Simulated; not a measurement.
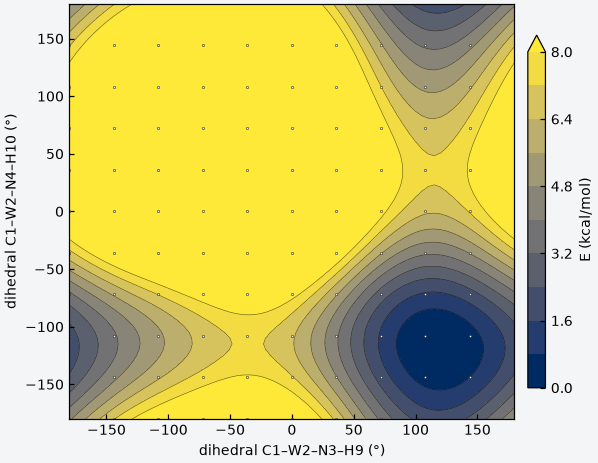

CH₅FN₂W, SMILES [CH3][W](=[NH])(=[NH])[F]. The first coordinate is: dihedral C1–W2–N3–H9; the second: dihedral C1–W2–N4–H10. Nothing is relaxed (all other coordinates rigid). The grid has 10 × 10 points; 79 points were computed and 21 follow by symmetry. Points are written as (first, second). Energies: kcal/mol, counted from the relaxed molecule at the same level. The calculation used RKS SPW92 (LDA)/def2-TZVP.

Drawn: filled contours, dots at the grid points, one colour for all values above the top of the scale. Between grid points the surface is interpolated.

### Where is the minimum, and how stiff is the well along each coordinate?

The interpolated minimum is at dihedral C1–W2–N3–H9 ≈ 118°, dihedral C1–W2–N4–H10 ≈ −118°. The curvatures there are about 0.19 eV/rad² and 0.19 eV/rad², with a cross term of about 0.02 eV/rad². Round the minimum the two coordinates are weakly coupled (coupling 0.08 in units of the two stiffnesses). (1 eV is 23.1 kcal/mol.)

Cost: the run behind this (10 atoms in its input) took 8.4 min of wall time on one thread of Arm Neoverse V2. Command: `dft run input.yaml --threads 1 --pin off --max-ram 2560MiB --backend cpu --events-out ev --progress --plain --runs-dir out`. The host was shared with other jobs. The program was a development build.
